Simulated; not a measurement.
# SiOs2C2: from a guess to a relaxed structure, part 2 of 3

The task: take a trial cell of SiOs2C2 to zero force and stress.

DFT PBE, scalar-relativistic, plane waves, PAW. The steps go on from the part before.

### 4 Spin check on a coarse mesh

Contents of input.yaml:

```yaml
crystal:
  lattice:
    - [4.6018228343, 0.0, 0.0]
    - [-2.3009114172, 3.9852954782, 0.0]
    - [0.0, 0.0, 3.8984812817]
  atoms:
    - { symbol: Si, position: [0.0, 0.0, 0.4166681112] }
    - { symbol: Os, position: [0.3333333333, 0.6666666667, 0.3991218646], spin: 1.0 }
    - { symbol: Os, position: [0.6666666667, 0.3333333333, 0.3991218646], spin: 1.0 }
    - { symbol: C, position: [0.3333333333, 0.6666666667, 0.9194986348] }
    - { symbol: C, position: [0.6666666667, 0.3333333333, 0.9194986348] }
basis:
  ecutwfc: 420
kpoints:
  mp_grid: { grid: [6, 6, 4] }
hamiltonian:
  xc: pbe
scf:
  occupations: { method: gaussian, width: 0.1 }
  lower_state_search: "off"
output:
  forces: true
  stress: true
  eigenvalues: true
  populations: true
magnetization:
  spin_polarized: true
```

Started as:

```sh
$ dft run input.yaml --threads 1 --pin off --max-ram 2560MiB --backend cpu --events-out ev --progress --plain --runs-dir out
```

The log of the run, shortened:

```text
[...]
SCF converged after 18 iterations
Magnetization: 0.0001 μB (22.0000 up, 22.0000 down)
Absolute magnetization: 0.0001 μB (∫|ρ↑−ρ↓|, with the PAW one-centre terms)
Spin contamination: 0.0000 ħ² per cell (⟨S²⟩ above its minimum at these occupations)
[...]
        0.000000      -0.010455      -0.000000
       -0.000000      -0.000000       0.012072
  P = ⅓ Tr σ = -0.0029 GPa (-0.029 kbar)
--- Band table (eV; the first three rows and the last of 42) ---
[...]
--- Löwdin populations: 5 sites ---
  site symbol       q [e]    m [muB]
     0     Si      3.9686     0.0000
     1     Os     15.3890     0.0000
     2     Os     15.3890     0.0000
     3      C      4.4890     0.0000
     4      C      4.4890     0.0000
  spilling = 0.006260 (of n_electrons = 44.000000)
```

It took 34 s on 1 thread of Arm Neoverse N1, shared host; peak memory 0.34 GiB.

By site:

```csv
atom,Löwdin electrons
Si1,3.97
Os2,15.39
Os3,15.39
C4,4.49
C5,4.49
```

The Löwdin counts miss 0.28 of the 44 electrons, which the atomic orbitals do not span, so they are no charges.

The same cell is solved with trial moments on Os. The largest site moment that stays is 0.00 μB and the cell's total 0.00 μB. The workflow keeps spin only above 0.25 μB on a site, so the next run goes without spin.

### 5 Final relaxation

The end of the coarse run is made exact in the group found at a tolerance of 0.06 Å and reduced to its primitive cell.

Contents of input.yaml:

```yaml
crystal:
  lattice:
    - [4.6018228343, 0.0, 0.0]
    - [-2.3009114172, 3.9852954782, 0.0]
    - [0.0, 0.0, 3.8984812817]
  atoms:
    - { symbol: Si, position: [0.0, 0.0, 0.4166681112] }
    - { symbol: Os, position: [0.3333333333, 0.6666666667, 0.3991218646] }
    - { symbol: Os, position: [0.6666666667, 0.3333333333, 0.3991218646] }
    - { symbol: C, position: [0.3333333333, 0.6666666667, 0.9194986348] }
    - { symbol: C, position: [0.6666666667, 0.3333333333, 0.9194986348] }
basis:
  ecutwfc: 420
kpoints:
  mp_grid: { grid: [12, 12, 10] }
hamiltonian:
  xc: pbe
scf:
  occupations: { method: gaussian, width: 0.1 }
output:
  forces: true
  stress: true
  eigenvalues: true
relax:
  adjacent_minimum: "off"
  f_tol: 0.01
  max_steps: 80
  cell: { stress_tol: 0.05 }
```

Started as:

```sh
$ dft run input.yaml --threads 1 --pin off --max-ram 2560MiB --backend cpu --events-out ev --progress --plain --runs-dir out
```

The log of the run:

```text
Warning: RAYON_NUM_THREADS=1 ignored (pool sized by the plan → 1); use --threads N
Engine: dft, aarch64-unknown-linux-gnu
Pseudopotentials: kind: paw
Pseudopotential: Si, paw, valence charge 4, recommended cutoff 420 eV (normal), Si.paw
Pseudopotential: Os, paw, valence charge 16, recommended cutoff 420 eV (normal), Os.paw
Pseudopotential: C, paw, valence charge 4, recommended cutoff 420 eV (normal), C.paw
Functional definition: PBE
  parameter kappa = 0.804
  parameter beta = 0.06672455060314922
  exchange = pbe_x(kappa = kappa, mu = beta*pi^2/3)
  correlation = pbe_c(beta = beta)
Crystal: 5 atoms, lattice volume = 71.497 Å³
Basis set: ecut = 420 eV, 1387 PW (Γ), exchange–correlation on 64×64×54 points (8 copies of the dense FFT grid, shifted against one another)
Bands: 27, of which v1, the nominal top of the filled ones, is band 22 counted from 1 (21 counted from 0)
Symmetry: 12 space group operations
Space group: P6mm (ITA 183), of the structure as read, at distance tolerance 4.2e-5 Å
k-points: 114 of 1440 (time reversal used)
Non-local potential: Si, projectors of the file, l = 0: 2, l = 1: 2, l = 2: 2
Non-local potential: Os, projectors of the file, l = 0: 3, l = 1: 2, l = 2: 2, l = 3: 1
Non-local potential: C, projectors of the file, l = 0: 2, l = 1: 2, l = 2: 1
PAW form: soft (Blöchl's): semilocal exchange-correlation on the pseudo side does not see the compensation charge
PAW one-centre angular grid: Si, 110 points (default); XC on 64 Gauss nodes
PAW one-centre angular grid: Os, 590 points (default); XC on 64 Gauss nodes
PAW one-centre angular grid: C, 110 points (default); XC on 64 Gauss nodes
Initial density: superposition of atomic densities (neutral atoms: chi_scale 0, normalization atom), corrected by the library's trained network
Initial wavefunctions: pseudopotential atomic-orbital guess
Functional: x = pbe(κ = 0.804, μ = 0.2195149727645171), c = pbe(β = 0.06672455060314922)
SCF iter   1: F=—  HF=-23900.580423 eV  |F-HF|=—  |Δ(HF+E_count)|=         —  Δρ=1.37e-2  dr2=3.20e-1  ethr=1.77e-3  ⟨swp⟩=5.1  Hψ=12756  notcnv=0
preconditioner: auto → Kerker (q_TF=auto, 2.516 Å⁻¹)  [metal: Δε(μ)=0.020 eV  Ē_g=6.640 eV  σ=0.100 eV  W_gap=0.11  n_scr=20 (ndim 8)  ℏωp=23.2 eV  f_vac=0.000  D(μ)=1.92/eV (n_scr^D=8)]
SCF iter   2: F=—  HF=-23900.535428 eV  |F-HF|=—  |Δ(HF+E_count)|=   4.50e-2  Δρ=7.76e-3  dr2=1.15e-1  ethr=7.28e-4  ⟨swp⟩=1.0  Hψ=3996  notcnv=0
SCF iter   3: F=—  HF=-23900.513588 eV  |F-HF|=—  |Δ(HF+E_count)|=   2.18e-2  Δρ=1.50e-3  dr2=2.87e-3  ethr=2.61e-4  ⟨swp⟩=2.0  Hψ=4655  notcnv=0  defer=4
SCF iter   4: F=—  HF=-23900.514141 eV  |F-HF|=—  |Δ(HF+E_count)|=   5.53e-4  Δρ=4.84e-4  dr2=3.33e-4  ethr=6.52e-6  ⟨swp⟩=2.2  Hψ=4759  notcnv=0  defer=26
SCF iter   5: F=—  HF=-23900.514374 eV  |F-HF|=—  |Δ(HF+E_count)|=   2.34e-4  Δρ=1.49e-4  dr2=2.85e-5  ethr=7.57e-7  ⟨swp⟩=2.0  Hψ=4438  notcnv=0  defer=26
SCF iter   6: F=—  HF=-23900.514355 eV  |F-HF|=—  |Δ(HF+E_count)|=   1.93e-5  Δρ=3.56e-5  dr2=1.68e-6  ethr=6.48e-8  ⟨swp⟩=2.0  Hψ=4554  notcnv=0  defer=41
SCF iter   7: F=-23900.514355 eV  HF=-23900.514355 eV  |F-HF|=6.01e-8  |Δ(HF+E_count)|=   1.43e-7  Δρ=1.14e-5  dr2=8.67e-8  ethr=2.27e-10  ⟨swp⟩=5.4  Hψ=14004  notcnv=0
the search or the solves at the SCF's close seem to have found levels that the self-consistency loop had missed (the run counts 2). By its estimate they hold under 1e-12 electrons; where the run keeps them, the occupations were computed again with them
SCF 1 converged in 7 iterations: F = -23900.514355 eV  dr2 = 8.67e-8
relax step   1: F+E_penalty+E_count = -23900.51435522 eV  Δ(F+E_penalty+E_count) = +0.000e0 eV  max|allowed force component| = 1.975e-1 eV/Å  Δτ_max = 0.0000 Å  P = +0.517 GPa  Ω = 71.497 Å³  (7 SCF iters, dr2 threshold 1.00e-7 eV, accepted)
Crystal: 5 atoms, lattice volume = 71.550 Å³
Initial density: handed on by an earlier stage of this run
Initial wavefunctions: those handed on with the density
iter 1 solved again at ethr=1.92e-6 eV; its pass at ethr=3.10e-3 eV (dr2=8.45e-4 eV) is discarded
SCF iter   1: F=—  HF=-23900.516213 eV  |F-HF|=—  |Δ(HF+E_count)|=         —  Δρ=9.59e-4  dr2=9.37e-4  ethr=1.92e-6  ⟨swp⟩=2.2  Hψ=14242  notcnv=0
preconditioner: auto → Kerker (q_TF=auto, 2.516 Å⁻¹)  [metal: Δε(μ)=0.017 eV  Ē_g=6.585 eV  σ=0.100 eV  W_gap=0.09  n_scr=20 (ndim 8)  ℏωp=23.2 eV  f_vac=0.008  D(μ)=2.01/eV (n_scr^D=20)]
SCF iter   2: F=—  HF=-23900.516086 eV  |F-HF|=—  |Δ(HF+E_count)|=   1.27e-4  Δρ=4.46e-4  dr2=1.88e-4  ethr=1.92e-6  ⟨swp⟩=1.7  Hψ=3229  notcnv=0
SCF iter   3: F=—  HF=-23900.515996 eV  |F-HF|=—  |Δ(HF+E_count)|=   8.99e-5  Δρ=7.43e-5  dr2=5.90e-6  ethr=4.27e-7  ⟨swp⟩=2.3  Hψ=4058  notcnv=0
iter 4 did not close the SCF: its close was put off for the readings that it lacked (scf_convergence_deferred on its scf_iter line)
SCF iter   4: F=-23900.515995 eV  HF=-23900.515995 eV  |F-HF|=6.70e-8  |Δ(HF+E_count)|=   1.42e-6  Δρ=1.64e-5  dr2=2.17e-7  ethr=1.34e-8  ⟨swp⟩=2.0  Hψ=4457  notcnv=0
iter 5 did not close the SCF: its close was put off for the readings that it lacked (scf_convergence_deferred on its scf_iter line)
SCF iter   5: F=-23900.515995 eV  HF=-23900.515995 eV  |F-HF|=1.20e-10  |Δ(HF+E_count)|=   1.08e-8  Δρ=3.49e-6  dr2=8.02e-9  ethr=4.93e-10  ⟨swp⟩=2.0  Hψ=4496  notcnv=0
SCF iter   6: F=-23900.515995 eV  HF=-23900.515995 eV  |F-HF|=5.38e-10  |Δ(HF+E_count)|=   1.97e-9  Δρ=1.06e-6  dr2=1.03e-9  ethr=1.82e-11  ⟨swp⟩=1.1  Hψ=8275  notcnv=0
SCF 2 converged in 6 iterations: F = -23900.515995 eV  dr2 = 1.03e-9
relax step   2: F+E_penalty+E_count = -23900.51599483 eV  Δ(F+E_penalty+E_count) = -1.640e-3 eV  max|allowed force component| = 1.508e-1 eV/Å  Δτ_max = 0.0030 Å  P = +0.037 GPa  Ω = 71.550 Å³  energy of the carried Pulay correction = -5.661e-5 eV  (6 SCF iters, dr2 threshold 5.00e-7 eV, accepted)
Crystal: 5 atoms, lattice volume = 71.520 Å³
iter 1 solved again at ethr=2.70e-6 eV; its pass at ethr=3.10e-3 eV (dr2=1.19e-3 eV) is discarded
SCF iter   1: F=—  HF=-23900.518112 eV  |F-HF|=—  |Δ(HF+E_count)|=         —  Δρ=1.20e-3  dr2=1.27e-3  ethr=2.70e-6  ⟨swp⟩=1.3  Hψ=12769  notcnv=0
preconditioner: auto → Kerker (q_TF=auto, 2.516 Å⁻¹)  [metal: Δε(μ)=0.015 eV  Ē_g=6.579 eV  σ=0.100 eV  W_gap=0.08  n_scr=20 (ndim 8)  ℏωp=23.2 eV  f_vac=0.008  D(μ)=2.00/eV (n_scr^D=8)]
SCF iter   2: F=—  HF=-23900.517896 eV  |F-HF|=—  |Δ(HF+E_count)|=   2.16e-4  Δρ=6.40e-4  dr2=3.57e-4  ethr=2.70e-6  ⟨swp⟩=1.3  Hψ=3109  notcnv=0
SCF iter   3: F=—  HF=-23900.517753 eV  |F-HF|=—  |Δ(HF+E_count)|=   1.43e-4  Δρ=6.63e-5  dr2=3.70e-6  ethr=8.11e-7  ⟨swp⟩=2.1  Hψ=4511  notcnv=0
iter 4 did not close the SCF: its close was put off for the readings that it lacked (scf_convergence_deferred on its scf_iter line)
SCF iter   4: F=-23900.517752 eV  HF=-23900.517752 eV  |F-HF|=8.52e-8  |Δ(HF+E_count)|=   4.98e-7  Δρ=2.14e-5  dr2=4.24e-7  ethr=8.40e-9  ⟨swp⟩=2.3  Hψ=4459  notcnv=0
iter 5 did not close the SCF: its close was put off for the readings that it lacked (scf_convergence_deferred on its scf_iter line)
SCF iter   5: F=-23900.517752 eV  HF=-23900.517752 eV  |F-HF|=5.34e-9  |Δ(HF+E_count)|=   1.39e-8  Δρ=4.83e-6  dr2=2.17e-8  ethr=9.63e-10  ⟨swp⟩=2.3  Hψ=4340  notcnv=0
SCF iter   6: F=-23900.517752 eV  HF=-23900.517752 eV  |F-HF|=1.11e-9  |Δ(HF+E_count)|=   8.50e-9  Δρ=1.24e-6  dr2=1.56e-9  ethr=4.93e-11  ⟨swp⟩=1.5  Hψ=8343  notcnv=0
SCF 3 converged in 6 iterations: F = -23900.517752 eV  dr2 = 1.56e-9
relax step   3: F+E_penalty+E_count = -23900.51775247 eV  Δ(F+E_penalty+E_count) = -1.758e-3 eV  max|allowed force component| = 1.084e-1 eV/Å  Δτ_max = 0.0038 Å  P = -0.174 GPa  Ω = 71.520 Å³  energy of the carried Pulay correction = -2.504e-5 eV  (6 SCF iters, dr2 threshold 5.00e-7 eV, accepted)
[... 10 lines left out ...]
relax step   4: F+E_penalty+E_count = -23900.52297566 eV  Δ(F+E_penalty+E_count) = -5.223e-3 eV  max|allowed force component| = 2.985e-3 eV/Å  Δτ_max = 0.0385 Å  P = -0.669 GPa  Ω = 71.556 Å³  energy of the carried Pulay correction = -6.301e-5 eV  (6 SCF iters, dr2 threshold 5.00e-7 eV, accepted)
[... 13 lines left out ...]
relax step   5: F+E_penalty+E_count = -23900.52409051 eV  Δ(F+E_penalty+E_count) = -1.115e-3 eV  max|allowed force component| = 1.828e-3 eV/Å  Δτ_max = 0.0015 Å  P = +0.065 GPa  Ω = 71.255 Å³  energy of the carried Pulay correction = +2.556e-4 eV  (6 SCF iters, dr2 threshold 5.00e-7 eV, accepted)
[... 12 lines left out ...]
relax step   6: F+E_penalty+E_count = -23900.52409502 eV  Δ(F+E_penalty+E_count) = -4.509e-6 eV  max|allowed force component| = 1.132e-4 eV/Å  Δτ_max = 0.0013 Å  P = +0.005 GPa  Ω = 71.266 Å³  energy of the carried Pulay correction = +2.449e-4 eV  (6 SCF iters, dr2 threshold 1.10e-7 eV, accepted)
Initial wavefunctions: pseudopotential atomic-orbital guess (no wavefunctions were taken with the density)
iter 1 solved again at ethr=1.14e-7 eV; its pass at ethr=3.10e-3 eV (dr2=5.03e-5 eV) is discarded
SCF iter   1: F=—  HF=-23900.523877 eV  |F-HF|=—  |Δ(HF+E_count)|=         —  Δρ=1.20e-5  dr2=1.92e-8  ethr=1.14e-7  ⟨swp⟩=3.8  Hψ=21001  notcnv=0
eigensolver tolerance schedule: the retry pair's looser diagonalisation over-reported the residual by 2616.02 of it (diagonalisation noise at 0.11 of the residual, at the tolerance the schedule requests for it); recorded, not acted on — ethr = c·dr2/N_el stays at c = 1.0e-1
SCF iter   2: F=—  HF=-23900.523852 eV  |F-HF|=—  |Δ(HF+E_count)|=   2.52e-5  Δρ=6.03e-6  dr2=4.25e-9  ethr=4.37e-11  ⟨swp⟩=3.0  Hψ=6665  notcnv=0
SCF iter   3: F=—  HF=-23900.523852 eV  |F-HF|=—  |Δ(HF+E_count)|=   5.14e-9  Δρ=1.34e-6  dr2=1.68e-10  ethr=9.66e-12  ⟨swp⟩=2.0  Hψ=4606  notcnv=0
iter 4 did not close the SCF: its close was put off for the readings that it lacked (scf_convergence_deferred on its scf_iter line)
SCF iter   4: F=-23900.523852 eV  HF=-23900.523852 eV  |F-HF|=7.28e-12  |Δ(HF+E_count)|=  3.46e-10  Δρ=2.60e-7  dr2=1.41e-11  ethr=1.00e-12  ⟨swp⟩=2.0  Hψ=5516  notcnv=0
iter 5 did not close the SCF: its close was put off for the readings that it lacked (scf_convergence_deferred on its scf_iter line)
SCF iter   5: F=-23900.523852 eV  HF=-23900.523852 eV  |F-HF|=7.28e-12  |Δ(HF+E_count)|=  1.09e-11  Δρ=4.31e-8  dr2=5.30e-13  ethr=1.00e-12  ⟨swp⟩=1.0  Hψ=3078  notcnv=0
iter 6 did not close the SCF: its close was put off for the readings that it lacked (scf_convergence_deferred on its scf_iter line)
SCF iter   6: F=-23900.523852 eV  HF=-23900.523852 eV  |F-HF|=1.46e-11  |Δ(HF+E_count)|=  7.28e-12  Δρ=1.06e-8  dr2=4.61e-14  ethr=1.00e-12  ⟨swp⟩=1.0  Hψ=3078  notcnv=0
iter 7 did not close the SCF: its close was put off for the readings that it lacked (scf_convergence_deferred on its scf_iter line)
SCF iter   7: F=-23900.523852 eV  HF=-23900.523852 eV  |F-HF|=1.82e-11  |Δ(HF+E_count)|=  7.28e-12  Δρ=2.62e-9  dr2=4.24e-15  ethr=1.00e-12  ⟨swp⟩=1.0  Hψ=3078  notcnv=0
SCF iter   8: F=-23900.523852 eV  HF=-23900.523852 eV  |F-HF|=0.00e0  |Δ(HF+E_count)|=  1.09e-11  Δρ=6.00e-10  dr2=1.38e-16  ethr=1.00e-12  ⟨swp⟩=1.0  Hψ=6615  notcnv=0
SCF 7 converged in 8 iterations: F = -23900.523852 eV  dr2 = 1.38e-16
relax step   7: F+E_penalty+E_count = -23900.52385209 eV  Δ(F+E_penalty+E_count) = +2.429e-4 eV  max|allowed force component| = 1.141e-4 eV/Å  Δτ_max = 0.0000 Å  P = +0.000 GPa  Ω = 71.266 Å³  stress off target by 2.80e-2 GPa  SCF on the basis re-selected at this cell (its energy is not comparable with the rows above)  (8 SCF iters)
basis re-selected at this cell: Δ(F+E_penalty+E_count) = +2.429e-4 eV, ΔP = -0.005 GPa vs the last step (what re-selecting the basis moved, of the pressure what is left beyond the Pulay correction that the steps carried, after the strain that the cell walked since its last selection, with what the two solves' SCF thresholds leave and, on support functions, any second-order correction that the steps lacked; it is no measure of the basis error at this ecutwfc). This SCF's stress stands 2.80e-2 GPa from its target on what of the cell is left free (relax.cell.stress_tol is 5.00e-2 GPa) and its largest allowed force component is 1.14e-4 eV/Å (relax.f_tol is 1.00e-2 eV/Å): within both
SCF converged after 8 iterations
Free energy (F): -23900.523852 eV
Harris-Foulkes:  -23900.523852 eV  (|F-HF|=0.00e0)
Internal energy: -23900.514618 eV  (E = F + TS)
E sigma→0 (E₀):  -23900.519235 eV
Entropy (-TS):   -0.009234 eV (-1.847 meV/atom)
Fermi energy:    13.483065 eV
--- Per-component energies (eV) ---
  E_band       = -437.205281
  E_kinetic    = 1325.284515
  E_local      = -3533.655202  (includes V_loc(G=0)·N_el)
  E_nonlocal   = 78.169666
  E_hartree    = 1426.092303
  E_xc         = -679.606369
  E_vxc        = -727.012993  (∫ρ·V_xc dr)
  E_paw        = -18732.556797  (= ΣΔE_a)
  E_vpaw       = -432.175754  (= ΣTr[D̂ρ^β])
  E_aug_tail   = -0.000119  (compensation charges beyond the density's cutoff)
  E_ewald      = -3784.242615
  E_smearing   = -0.009234  (= −TS)
  E_closure    = -0.000000  (closes the sum)
  Σ components = -23900.523852   (vs F -23900.523852, Δ=0.00e0)
--- Forces (eV/Å), atoms counted from 1 ---
  atom   1  Si     0.00000000     0.00000000    -0.00001105
  atom   2  Os    -0.00000000    -0.00000000     0.00011444
  atom   3  Os     0.00000000     0.00000000     0.00011444
  atom   4  C     -0.00000000    -0.00000000    -0.00010809
  atom   5  C      0.00000000     0.00000000    -0.00010809
  max |Σ_I F_I| component: 1.65e-6 eV/Å
--- Stress (GPa, compression-positive) ---
       -0.013901       0.000000       0.000000
        0.000000      -0.013901       0.000000
        0.000000       0.000000       0.027977
  P = ⅓ Tr σ = 0.0001 GPa (0.001 kbar)
--- Band table (eV; the first three rows and the last of 114) ---
  k-point 0: bands = ["-72.8024", "-72.7379", "-32.4901", "-32.4901", "-32.3106", "-32.2054", "-32.0357", "-32.0357", "0.3956", "3.4063", "4.1349", "8.3774", "8.3774", "10.0164", "10.0164", "10.6077", "10.6077", "11.1342", "12.1703", "12.1703", "12.6274", "12.6274", "12.8339", "13.9026", "14.7079", "14.7079", "15.7964"]
  k-point 1: bands = ["-72.8024", "-72.7379", "-32.4899", "-32.4899", "-32.3111", "-32.2057", "-32.0356", "-32.0356", "0.5234", "3.5427", "4.1405", "8.4035", "8.4035", "9.5723", "9.5723", "10.5862", "10.7891", "10.7891", "12.2594", "12.2594", "12.5917", "12.5917", "12.8427", "13.1046", "15.1742", "15.1742", "15.4936"]
  k-point 2: bands = ["-72.8024", "-72.7379", "-32.4896", "-32.4896", "-32.3123", "-32.2061", "-32.0353", "-32.0353", "0.8992", "3.9484", "4.1387", "8.4779", "8.4779", "8.9452", "8.9452", "9.3664", "10.8998", "10.8998", "11.5548", "11.6113", "11.6113", "12.8489", "13.5699", "13.5699", "14.8510", "16.0903", "16.0903"]
  k-point 113: bands = ["-72.7703", "-72.7703", "-32.5440", "-32.2638", "-32.2638", "-32.2614", "-32.2614", "-31.9773", "4.1013", "4.1013", "5.0015", "6.7151", "6.8549", "6.8549", "8.5192", "8.5192", "9.7241", "9.7241", "10.4316", "10.7550", "10.7550", "11.7856", "13.5906", "14.9381", "16.1530", "17.4045", "17.4045"]
--- Relaxed structure (6 steps of the walk, 6 accepted, 1 SCFs on fresh bases) ---
  F+E_penalty+E_count = -23900.52385209 eV   max|allowed force component| = 1.141e-4 eV/Å   (the final SCF, on the basis selected at the relaxed cell)
  cell:  # Å, volume = 71.2655 Å³
    - [4.597784541759351, 2.884222597591747e-11, -8.007673489405725e-34]
    - [-2.2988922709046538, 3.981798214276572, 8.627069189456726e-34]
    - [8.140538999268339e-34, 3.316515888590805e-34, 3.892706248608936]
  atoms:
    - { symbol: Si, position: [-6.360586068056766e-36, -6.443453456708109e-36, 0.41079542986350054] }
    - { symbol: Os, position: [0.33333333333333337, 0.6666666666666666, 0.4107586814883291] }
    - { symbol: Os, position: [0.6666666666666667, 0.33333333333333326, 0.4107586814883291] }
    - { symbol: C, position: [0.33333333333333337, 0.6666666666666666, 0.9107981585799205] }
    - { symbol: C, position: [0.6666666666666667, 0.33333333333333326, 0.9107981585799205] }
```

Wall time 4.8 min (1 thread of Arm Neoverse N1, shared host); peak memory 0.45 GiB.

Relaxation path:

| step | E - E(step 1) (eV/cell) | largest force component (eV/Å) | pressure (GPa) | volume (Å³) |
| --- | --- | --- | --- | --- |
| 1 | 0.0000 | 0.1975 | 0.52 | 71.50 |
| 2 | -0.0016 | 0.1508 | 0.04 | 71.55 |
| 3 | -0.0034 | 0.1084 | -0.17 | 71.52 |
| 4 | -0.0086 | 0.0030 | -0.67 | 71.56 |
| 5 | -0.0097 | 0.0018 | 0.07 | 71.26 |
| 6 | -0.0097 | 0.0001 | 0.01 | 71.27 |
| 7 | -0.0095 | 0.0001 | 0.00 | 71.27 |

Step 1 is the start. Step 7 repeats the geometry before it on a plane-wave basis chosen anew for that cell, so its energy need not be comparable with the rows above.

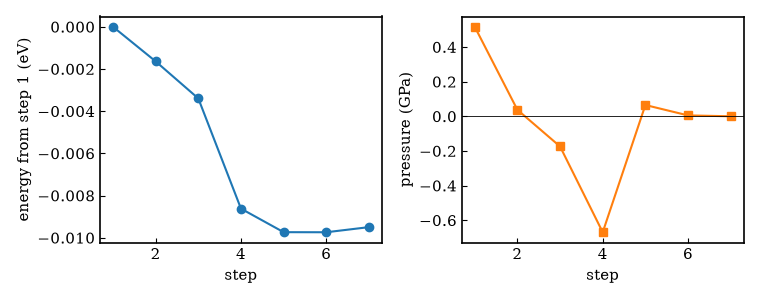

Energy and pressure along the relaxation.

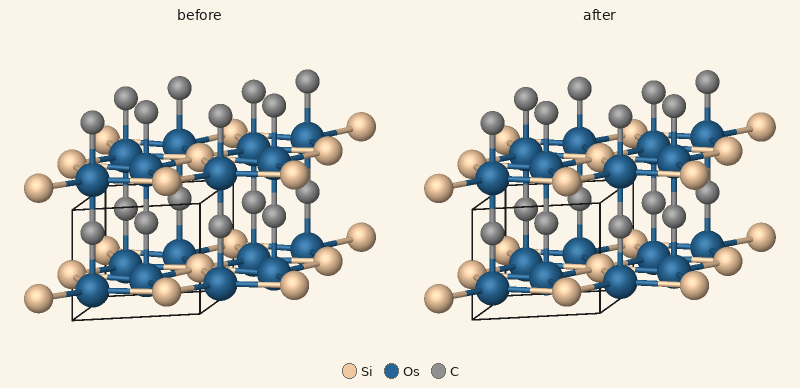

Before and after, at one scale. The change is too small to see at this scale.

|  | before | after | change |
| --- | --- | --- | --- |
| a (Å) | 4.602 | 4.598 | -0.1 % |
| b (Å) | 4.602 | 4.598 | -0.1 % |
| c (Å) | 3.898 | 3.893 | -0.1 % |
| volume (Å³/atom) | 14.30 | 14.25 | -0.3 % |
| shortest distance (Å) | 1.870 | 1.946 | +4.1 % |
| space group (0.01 Å) | P6mm | P6/mmm | changed |

### 6 A run with other settings

Contents of input.yaml:

```yaml
crystal:
  lattice:
    - [3.21844918, 0.0, 0.0]
    - [-1.60922459, 2.78725875, 0.0]
    - [0.0, 0.0, 2.72489437]
  atoms:
    - { symbol: Si, position: [0.0, 0.0, 0.4107954299] }
    - { symbol: Os, position: [0.3333333333, 0.6666666667, 0.4107586815] }
    - { symbol: Os, position: [0.6666666667, 0.3333333333, 0.4107586815] }
    - { symbol: C, position: [0.3333333333, 0.6666666667, 0.9107981586] }
    - { symbol: C, position: [0.6666666667, 0.3333333333, 0.9107981586] }
basis:
  ecutwfc: 420
kpoints:
  mp_grid: { grid: [12, 12, 10] }
hamiltonian:
  xc: pbe
scf:
  occupations: { method: gaussian, width: 0.1 }
  max_iter: 75
output:
  forces: true
  eigenvalues: true
  stress: true
```

Started as:

```sh
$ dft run input.yaml --threads 1 --pin off --max-ram 2560MiB --backend cpu --events-out ev --progress --plain --runs-dir out
```

The log of the run, shortened:

```text
Warning: RAYON_NUM_THREADS=1 ignored (pool sized by the plan → 1); use --threads N
[...]
Pseudopotentials: kind: paw
Pseudopotential: Si, paw, valence charge 4, recommended cutoff 420 eV (normal), Si.paw
Pseudopotential: Os, paw, valence charge 16, recommended cutoff 420 eV (normal), Os.paw
Pseudopotential: C, paw, valence charge 4, recommended cutoff 420 eV (normal), C.paw
Functional definition: PBE
[...]
Crystal: 5 atoms, lattice volume = 24.444 Å³
[...]
  atom   2  Os    -0.00000000     0.00000000     0.03708234
  atom   3  Os     0.00000000    -0.00000000     0.03708234
  atom   4  C      0.00000000     0.00000000    -0.04046230
  atom   5  C      0.00000000    -0.00000000    -0.04046230
[...]
--- Stress (GPa, compression-positive) ---
     1715.667796       0.000000       0.000000
        0.000000    1715.667796       0.000000
        0.000000       0.000000    2109.975196
  P = ⅓ Tr σ = 1847.1036 GPa (18471.036 kbar)
--- Band table (eV; the first three rows and the last of 114) ---
[... band rows left out ...]
[...]
```

It took 18 s on 1 thread of Arm Neoverse N1, shared host; peak memory 0.35 GiB.

(Continued in part 3 of 3.)
